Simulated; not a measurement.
# States layer by layer in Mg/Pt(100)

The density of states of Mg/Pt(100), projected onto the atoms of each layer (PBE, 6 × 6 k-points in the plane). Symbols along the top name the layers, the dashed line is the Fermi level. The brightest or darkest 1 % of values share one colour.

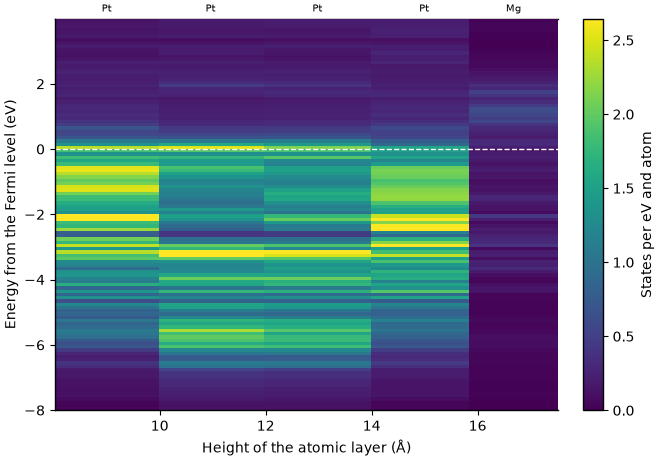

Within 1 eV of the Fermi level the Pt layer at 9.0 Å has the most states, 1.42 per eV and atom, and the Mg layer at 16.7 Å (one atom a cell, where full layers have four) the fewest, 0.25. There is one Mg atom to 30.7 Å² of surface. Mg sits on the upper face alone, in hollows; whether it would rather sit elsewhere isn't told here. The lower face is bare. Spin–orbit coupling is left out.

Values given without a source come from calculations.

Cost of the run (relaxation of atoms and DOS, PBE, MgPt16, 17 atoms, k-mesh 6×6×1, cutoff 420 eV): 4.1 min of wall time on 4 threads of Arm Neoverse V1, shared host.
